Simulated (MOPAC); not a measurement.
## Run report: C4H4F2 (charge −1), geometry relaxation (part 1 of 3)

C4H4F2, charge −1, multiplicity 2, computed with PM3, unrestricted (MOPAC 23.2.5).

The geometry was optimised with PM3.

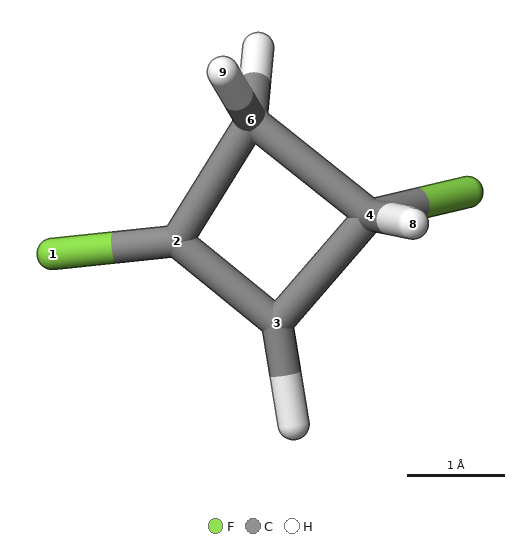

**Figure 1.** The structure as given in the input (stick view, seen at a tilt; atoms are numbered from 1 in the order of the input). Bond lengths as drawn: C–C 1.35 to 1.59 Å, C–F 1.32 to 1.35 Å and C–H 1.08 to 1.10 Å.

Key numbers:

| quantity | value |
| --- | --- |
| outcome | converged |
| heat of formation | −58.15 kcal/mol |
| basis functions | 28 |
| largest force | 0.000 eV/Å |
| ⟨S²⟩ | 0.763 |
| hardware | 1 thread of Intel Xeon (Sapphire Rapids), 16 GiB of memory available, shared host |
| peak memory | 0.11 GiB |

Notes:

MOPAC's energies along a path are heats of formation.

Input file (run.mop):
```
EF CHARGE=-1 CYCLES=200 GNORM=0.01 UHF PM3 AUX(PRECISION=6) T=10M THREADS=1
C4H4F2 charge -1

F     -1.420403 1     0.250307 1    -1.970428 1
C     -0.569974 1     0.143125 1    -0.966335 1
C      0.776557 1     0.169713 1    -0.856968 1
C      0.725489 1    -0.105265 1     0.654985 1
F      1.230361 1     0.871678 1     1.443138 1
C     -0.854457 1    -0.098734 1     0.506967 1
H      1.620339 1     0.319229 1    -1.514861 1
H      1.172360 1    -1.060604 1     0.983311 1
H     -1.354609 1    -1.045978 1     0.748747 1
H     -1.376399 1     0.716422 1     1.027757 1
```

Launched with:
```bash
mopac run.mop
```

Output:
```
MOPAC v23.2.5
PM3 CALCULATION RESULTS

 *  PM3        - The PM3 Hamiltonian to be used
 *  UHF        - UNRESTRICTED HARTREE-FOCK CALCULATION
 *
 *
 *
 *                 CHARGE ON SYSTEM = -1
 *
 *
 *
 *  EF         - USE EF ROUTINE FOR MINIMUM SEARCH
 *  THREADS=1  - MULTI-THREADING NOT USED
 *  CYCLES=    - DO A MAXIMUM OF 200 STEPS
 *  GNORM      - EXIT WHEN GRADIENT NORM DROPS BELOW 0.010
 *  AUX        - OUTPUT AUXILIARY INFORMATION
EF CHARGE=-1 CYCLES=200 GNORM=0.01 UHF PM3 AUX(PRECISION=6) T=10M THREADS=1
 C4H4F2 charge -1

   ATOM   CHEMICAL          X               Y               Z
  NUMBER   SYMBOL      (ANGSTROMS)     (ANGSTROMS)     (ANGSTROMS)

     1       F         -1.42040300  *   0.25030700  *  -1.97042800  *
     2       C         -0.56997400  *   0.14312500  *  -0.96633500  *
     3       C          0.77655700  *   0.16971300  *  -0.85696800  *
     4       C          0.72548900  *  -0.10526500  *   0.65498500  *
     5       F          1.23036100  *   0.87167800  *   1.44313800  *
     6       C         -0.85445700  *  -0.09873400  *   0.50696700  *
     7       H          1.62033900  *   0.31922900  *  -1.51486100  *
     8       H          1.17236000  *  -1.06060400  *   0.98331100  *
     9       H         -1.35460900  *  -1.04597800  *   0.74874700  *
    10       H         -1.37639900  *   0.71642200  *   1.02775700  *

          CARTESIAN COORDINATES

    NO.       ATOM           X           Y           Z

     1         F         -1.4204      0.2503     -1.9704
     2         C         -0.5700      0.1431     -0.9663
     3         C          0.7766      0.1697     -0.8570
     4         C          0.7255     -0.1053      0.6550
     5         F          1.2304      0.8717      1.4431
     6         C         -0.8545     -0.0987      0.5070
     7         H          1.6203      0.3192     -1.5149
     8         H          1.1724     -1.0606      0.9833
     9         H         -1.3546     -1.0460      0.7487
    10         H         -1.3764      0.7164      1.0278

           Empirical Formula: C4 H4 F2  =    10 atoms

      MOLECULAR POINT GROUP   :   C1

          UHF CALCULATION, NO. OF ALPHA ELECTRONS =   18
                           NO. OF BETA  ELECTRONS =   17

          Geometry optimization using EF

          DIAGONAL MATRIX USED AS START HESSIAN
```

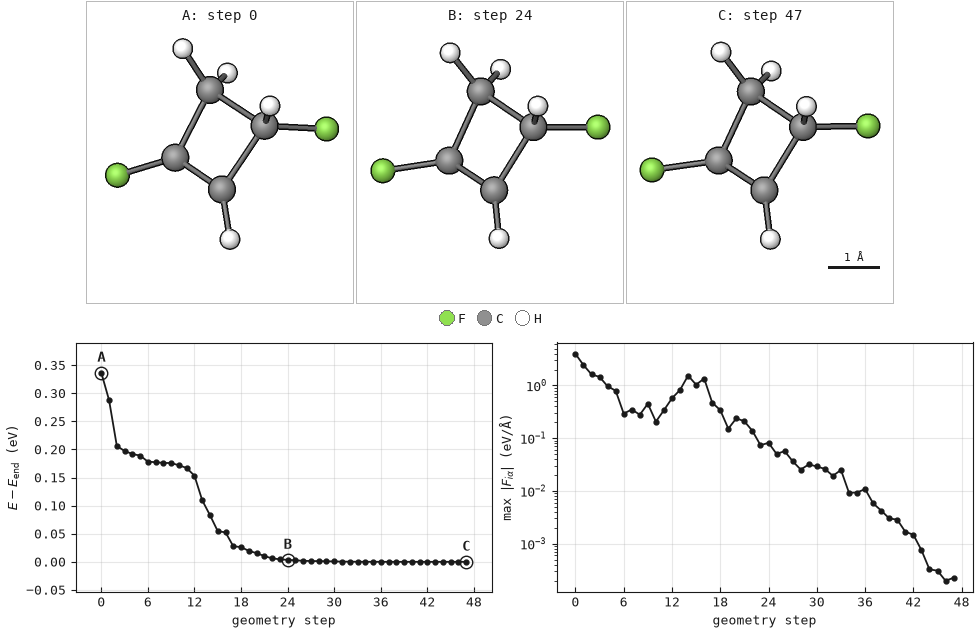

**Figure 2.** Frames of the relaxation (ball-and-stick view, seen at a tilt) above the curves, on which the letters mark them (steps are counted from 0).

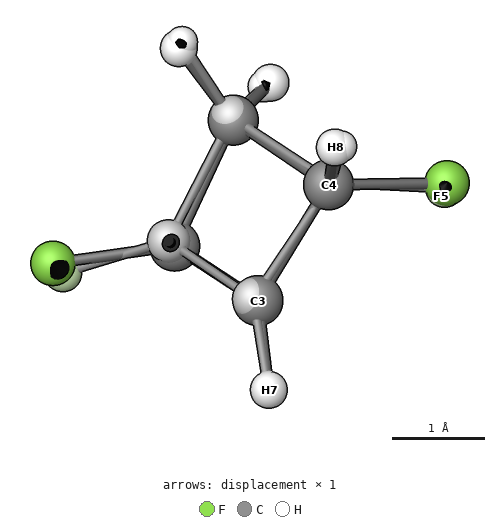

**Figure 3.** Start (faint) and end (solid) with the displacements as black arrows, at true length (ball-and-stick view, seen at a tilt). The two geometries are laid on each other by the best rigid fit. The atom that moves furthest after the best rigid fit is F1 (0.31 Å). By element the largest moves are F 0.31 Å, C 0.23 Å, H 0.09 Å. Among the contacts that change: C2–C3 1.351 → 1.417 Å, C3–C4 1.538 → 1.495 Å, F1–C2 1.320 → 1.347 Å, C4–F5 1.353 → 1.373 Å. Among the angles that change: F1–C2–C3 134.6° → 127.2°, F1–C2–C6 129.0° → 123.1°, F5–C4–H8 107.5° → 103.9°. Over 47 geometry steps the energy falls by 0.337 eV. The largest force component goes from 4 to 0.00022 eV/Å. (Atoms are counted from 1 in the order of the input.)

```
 CYCLE:     1 TIME:   0.008 TIME LEFT: 10.00M  GRAD.:   132.636 HEAT: -50.39415
 CYCLE:     2 TIME:   0.004 TIME LEFT: 10.00M  GRAD.:   103.407 HEAT: -51.52117
 CYCLE:     3 TIME:   0.004 TIME LEFT: 10.00M  GRAD.:    58.799 HEAT: -53.40346
 CYCLE:     4 TIME:   0.004 TIME LEFT: 10.00M  GRAD.:    54.079 HEAT: -53.60276
 CYCLE:     5 TIME:   0.004 TIME LEFT: 10.00M  GRAD.:    35.507 HEAT: -53.73076
 CYCLE:     6 TIME:   0.000 TIME LEFT: 10.00M  GRAD.:    38.108 HEAT: -53.79374
 CYCLE:     7 TIME:   0.004 TIME LEFT: 10.00M  GRAD.:    13.982 HEAT: -54.04286
 CYCLE:     8 TIME:   0.004 TIME LEFT: 10.00M  GRAD.:    13.904 HEAT: -54.06648
 CYCLE:     9 TIME:   0.004 TIME LEFT: 10.00M  GRAD.:    10.413 HEAT: -54.09427
 CYCLE:    10 TIME:   0.000 TIME LEFT: 10.00M  GRAD.:    18.224 HEAT: -54.10005
 CYCLE:    11 TIME:   0.004 TIME LEFT: 10.00M  GRAD.:     9.874 HEAT: -54.19180
 CYCLE:    12 TIME:   0.004 TIME LEFT: 10.00M  GRAD.:    14.357 HEAT: -54.30353
 CYCLE:    13 TIME:   0.000 TIME LEFT: 10.00M  GRAD.:    26.876 HEAT: -54.62280
 CYCLE:    14 TIME:   0.004 TIME LEFT: 10.00M  GRAD.:    32.069 HEAT: -55.63190
 CYCLE:    15 TIME:   0.004 TIME LEFT: 10.00M  GRAD.:    51.108 HEAT: -56.24242
 CYCLE:    16 TIME:   0.000 TIME LEFT: 10.00M  GRAD.:    34.592 HEAT: -56.89833
 CYCLE:    17 TIME:   0.004 TIME LEFT: 10.00M  GRAD.:    50.680 HEAT: -56.94426
 CYCLE:    18 TIME:   0.004 TIME LEFT: 10.00M  GRAD.:    20.038 HEAT: -57.51738
 CYCLE:    19 TIME:   0.000 TIME LEFT: 10.00M  GRAD.:    13.856 HEAT: -57.54790
 CYCLE:    20 TIME:   0.004 TIME LEFT: 10.00M  GRAD.:     7.804 HEAT: -57.70669
 CYCLE:    21 TIME:   0.000 TIME LEFT: 10.00M  GRAD.:    10.477 HEAT: -57.79658
 CYCLE:    22 TIME:   0.004 TIME LEFT: 10.00M  GRAD.:    12.074 HEAT: -57.91880
 CYCLE:    23 TIME:   0.004 TIME LEFT: 10.00M  GRAD.:     7.578 HEAT: -58.01085
 CYCLE:    24 TIME:   0.000 TIME LEFT: 10.00M  GRAD.:     4.394 HEAT: -58.05138
 CYCLE:    25 TIME:   0.004 TIME LEFT: 10.00M  GRAD.:     4.427 HEAT: -58.07375
 CYCLE:    26 TIME:   0.000 TIME LEFT: 10.00M  GRAD.:     3.273 HEAT: -58.09445
 CYCLE:    27 TIME:   0.004 TIME LEFT: 10.00M  GRAD.:     3.377 HEAT: -58.11165
 CYCLE:    28 TIME:   0.004 TIME LEFT: 10.00M  GRAD.:     1.622 HEAT: -58.12183
 CYCLE:    29 TIME:   0.000 TIME LEFT: 10.00M  GRAD.:     1.199 HEAT: -58.12499
 CYCLE:    30 TIME:   0.004 TIME LEFT: 10.00M  GRAD.:     1.801 HEAT: -58.13263
 CYCLE:    31 TIME:   0.000 TIME LEFT: 10.00M  GRAD.:     1.814 HEAT: -58.13803
 CYCLE:    32 TIME:   0.004 TIME LEFT: 10.00M  GRAD.:     1.622 HEAT: -58.14551
 CYCLE:    33 TIME:   0.004 TIME LEFT: 10.00M  GRAD.:     1.277 HEAT: -58.14864
 CYCLE:    34 TIME:   0.000 TIME LEFT: 10.00M  GRAD.:     1.307 HEAT: -58.15112
 CYCLE:    35 TIME:   0.004 TIME LEFT: 10.00M  GRAD.:     0.576 HEAT: -58.15293
 CYCLE:    36 TIME:   0.000 TIME LEFT: 10.00M  GRAD.:     0.445 HEAT: -58.15332
 CYCLE:    37 TIME:   0.004 TIME LEFT: 10.00M  GRAD.:     0.522 HEAT: -58.15391
 CYCLE:    38 TIME:   0.000 TIME LEFT: 10.00M  GRAD.:     0.313 HEAT: -58.15417
 CYCLE:    39 TIME:   0.004 TIME LEFT: 10.00M  GRAD.:     0.198 HEAT: -58.15441
 CYCLE:    40 TIME:   0.004 TIME LEFT: 10.00M  GRAD.:     0.139 HEAT: -58.15449
 CYCLE:    41 TIME:   0.000 TIME LEFT: 10.00M  GRAD.:     0.111 HEAT: -58.15452
 CYCLE:    42 TIME:   0.004 TIME LEFT: 10.00M  GRAD.:     0.068 HEAT: -58.15455
 CYCLE:    43 TIME:   0.000 TIME LEFT: 10.00M  GRAD.:     0.054 HEAT: -58.15455
 CYCLE:    44 TIME:   0.004 TIME LEFT: 10.00M  GRAD.:     0.034 HEAT: -58.15456
 CYCLE:    45 TIME:   0.004 TIME LEFT: 10.00M  GRAD.:     0.019 HEAT: -58.15456
 CYCLE:    46 TIME:   0.000 TIME LEFT: 10.00M  GRAD.:     0.013 HEAT: -58.15456
 CYCLE:    47 TIME:   0.004 TIME LEFT: 10.00M  GRAD.:     0.010 HEAT: -58.15456
 CYCLE:    48 TIME:   0.000 TIME LEFT: 10.00M  GRAD.:     0.009 HEAT: -58.15456

     GRADIENT =  0.00935 IS LESS THAN CUTOFF =  0.01000

 -------------------------------------------------------------------------------
 EF CHARGE=-1 CYCLES=200 GNORM=0.01 UHF PM3 AUX(PRECISION=6) T=10M THREADS=1
 C4H4F2 charge -1

     GEOMETRY OPTIMISED USING EIGENVECTOR FOLLOWING (EF).
     SCF FIELD WAS ACHIEVED

                              PM3 CALCULATION

          FINAL HEAT OF FORMATION =        -58.15456 KCAL/MOL =    -243.31867 KJ/MOL

          COSMO AREA              =        115.40 SQUARE ANGSTROMS
          COSMO VOLUME            =        101.55 CUBIC ANGSTROMS

          GRADIENT NORM           =          0.00935          =       0.00296 PER ATOM
          IONIZATION POTENTIAL    =          1.328435 EV
          ALPHA SOMO LUMO (EV)    =         -1.328  7.874
          BETA  SOMO LUMO (EV)    =         -2.357  7.302
          NO. OF ALPHA ELECTRONS  =         18
          NO. OF BETA  ELECTRONS  =         17
          MOLECULAR WEIGHT        =         90.0724         POINT GROUP:  C1

          MOLECULAR DIMENSIONS (Angstroms)

            Atom       Atom       Distance
            F     5    F     1     4.45627
            H     7    H    10     3.96119
            H     8    C     2     1.87844

          SCF CALCULATIONS        =         54

          WALL-CLOCK TIME         =      0.133 SECONDS
          COMPUTATION TIME        =      0.087 SECONDS

   ATOM   CHEMICAL          X               Y               Z
  NUMBER   SYMBOL      (ANGSTROMS)     (ANGSTROMS)     (ANGSTROMS)

     1       F         -1.40326783  *   0.00524179  *  -1.97723507  *
     2       C         -0.61994065  *   0.40163534  *  -0.95585221  *
     3       C          0.78489449  *   0.25082726  *  -0.84428850  *
     4       C          0.71046046  *  -0.10751090  *   0.60545558  *
     5       F          1.27446159  *   0.76457203  *   1.50293283  *
     6       C         -0.85902763  *  -0.01988474  *   0.49117898  *
     7       H          1.61417635  *   0.34235164  *  -1.51693520  *
     8       H          1.11555857  *  -1.09614122  *   0.90320515  *
     9       H         -1.38332608  *  -0.97185220  *   0.65914183  *
    10       H         -1.33921393  *   0.74684493  *   1.11501351  *

                             CARTESIAN COORDINATES

   1    F       -1.403267826     0.005241785    -1.977235071
   2    C       -0.619940652     0.401635340    -0.955852206
   3    C        0.784894491     0.250827257    -0.844288504
   4    C        0.710460461    -0.107510903     0.605455579
   5    F        1.274461595     0.764572027     1.502932834
   6    C       -0.859027631    -0.019884742     0.491178982
   7    H        1.614176351     0.342351640    -1.516935195
   8    H        1.115558566    -1.096141217     0.903205147
   9    H       -1.383326084    -0.971852198     0.659141828
  10    H       -1.339213934     0.746844927     1.115013508

           Empirical Formula: C4 H4 F2  =    10 atoms

      MOLECULAR POINT GROUP   :   C1

          ALPHA EIGENVALUES
 -32.62841 -21.86408 -19.59159 -17.94625 -14.19986 -12.91437 -12.75609 -12.20711
 -12.14538 -11.28483 -11.00319 -10.88946  -8.61347  -7.44484  -7.31755  -6.46535
  -4.17654  -1.32843   7.87386   8.46241   8.69746   8.73178   9.06947   9.32602
   9.84003  10.21881  10.65336  11.86289

           BETA EIGENVALUES
 -32.38110 -21.62971 -19.34654 -17.65946 -14.14631 -12.89853 -12.65797 -12.16705
 -11.99614 -11.08797 -10.89384 -10.75018  -8.57358  -7.27512  -7.13369  -6.31234
  -2.35701   7.30208   7.89460   8.51711   8.75815   8.95194   9.28786   9.65376
   9.98307  10.59381  11.17241  12.45544

              NET ATOMIC CHARGES AND DIPOLE CONTRIBUTIONS

  ATOM NO.   TYPE          CHARGE      No. of ELECS.   s-Pop       p-Pop
    1          F          -0.173116        7.1731     1.77186     5.40126
    2          C          -0.203947        4.2039     1.30252     2.90142
    3          C          -0.620630        4.6206     1.21623     3.40440
    4          C           0.151691        3.8483     1.16768     2.68063
    5          F          -0.213211        7.2132     1.79412     5.41910
    6          C          -0.102886        4.1029     1.17715     2.92574
    7          H           0.119466        0.8805     0.88053
    8          H           0.001908        0.9981     0.99809
    9          H           0.011140        0.9889     0.98886
   10          H           0.029587        0.9704     0.97041
 DIPOLE           X         Y         Z       TOTAL
 POINT-CHG.    -0.376    -0.693     2.219     2.355
 HYBRID         0.200    -0.964     0.213     1.007
 SUM           -0.176    -1.657     2.433     2.948

          ATOMIC ORBITAL ELECTRON POPULATIONS

     Atom    s        px        py        pz
    1  F   1.77186   1.79538   1.93037   1.67551
    2  C   1.30252   0.89235   1.19916   0.80991
    3  C   1.21623   0.98072   1.46477   0.95891
    4  C   1.16768   0.91232   0.87376   0.89455
    5  F   1.79412   1.88851   1.78564   1.74494
    6  C   1.17715   0.94488   0.96215   1.01871
    7  H   0.88053
    8  H   0.99809
    9  H   0.98886
   10  H   0.97041

                    (SZ)    =    0.500000
                    (S**2)  =    0.763318

          ATOMIC ORBITAL SPIN POPULATIONS

    Atom   Total    s     px     py     pz
         Atomic
    1  F  0.0481  0.009 -0.005  0.038  0.006
    2  C  0.5130  0.122  0.040  0.334  0.017
    3  C  0.4772  0.031  0.015  0.393  0.038
    4  C -0.0424 -0.007 -0.005 -0.013 -0.017
    5  F  0.0031  0.001  0.000  0.001  0.000
    6  C  0.0074  0.003  0.004 -0.001  0.002
    7  H -0.0324 -0.032
    8  H  0.0229  0.023
    9  H  0.0038  0.004
   10  H -0.0007 -0.001

 *                    *
 * JOB ENDED NORMALLY *
 *                    *

 TOTAL JOB TIME:             0.14 SECONDS

 == MOPAC DONE ==
```

Trajectory as extended XYZ (Å, eV, eV/Å), 47 of the 48 frames kept, from step=0 to step=47:
```
10
Properties=species:S:1:pos:R:3:forces:R:3 step=0 energy=-2.18530
F    -1.4204    0.2503   -1.9704   -0.8042   0.1040  -0.8451
C    -0.5700    0.1431   -0.9663   -2.9955  -0.2638   1.0942
C     0.7766    0.1697   -0.8570    3.9741  -0.1488   0.9338
C     0.7255   -0.1053    0.6550   -0.5198  -0.3139  -1.7135
F     1.2304    0.8717    1.4431    0.3631   0.5171   0.6773
C    -0.8545   -0.0987    0.5070    0.2050   0.1438  -0.6497
H     1.6203    0.3192   -1.5149   -0.2347  -0.0162   0.1930
H     1.1724   -1.0606    0.9833    0.0541   0.0304   0.1552
H    -1.3546   -1.0460    0.7487   -0.0126  -0.0351   0.0813
H    -1.3764    0.7164    1.0278   -0.0293  -0.0176   0.0735
10
Properties=species:S:1:pos:R:3:forces:R:3 step=1 energy=-2.23417
F    -1.4337    0.2509   -1.9885    0.1569  -0.0486   0.4980
C    -0.6126    0.1370   -0.9342    1.5146   0.3425  -1.7737
C     0.8314    0.1649   -0.8315   -2.4320  -0.1681  -0.2639
C     0.7187   -0.1118    0.6092    1.1096   0.7322   1.7655
F     1.2376    0.8822    1.4595   -0.4997  -1.0146  -0.6601
C    -0.8512   -0.0950    0.4927   -0.5374  -0.2076   0.7655
H     1.6167    0.3180   -1.5101    0.6333   0.1236  -0.4562
H     1.1732   -1.0601    0.9878   -0.1096   0.2406   0.0076
H    -1.3548   -1.0463    0.7525    0.0644   0.1228   0.0667
H    -1.3764    0.7166    1.0307    0.0999  -0.1229   0.0505
10
Properties=species:S:1:pos:R:3:forces:R:3 step=2 energy=-2.31579
F    -1.4343    0.2506   -1.9852   -0.5427   0.0614  -0.5457
C    -0.6063    0.1412   -0.9616    1.6189  -0.0853   0.9963
C     0.8203    0.1639   -0.8284   -1.1963  -0.0366  -0.6177
C     0.7294   -0.1010    0.6298   -0.1303  -0.2254   0.0352
F     1.2344    0.8722    1.4515    0.0920   0.0821   0.2883
C    -0.8548   -0.0978    0.5031    0.0497   0.1110  -0.4830
H     1.6224    0.3209   -1.5183    0.0936   0.0116   0.0708
H     1.1729   -1.0557    0.9891   -0.0157   0.1306   0.0886
H    -1.3535   -1.0450    0.7548    0.0201  -0.0261   0.0866
H    -1.3754    0.7142    1.0328    0.0107  -0.0233   0.0807
```
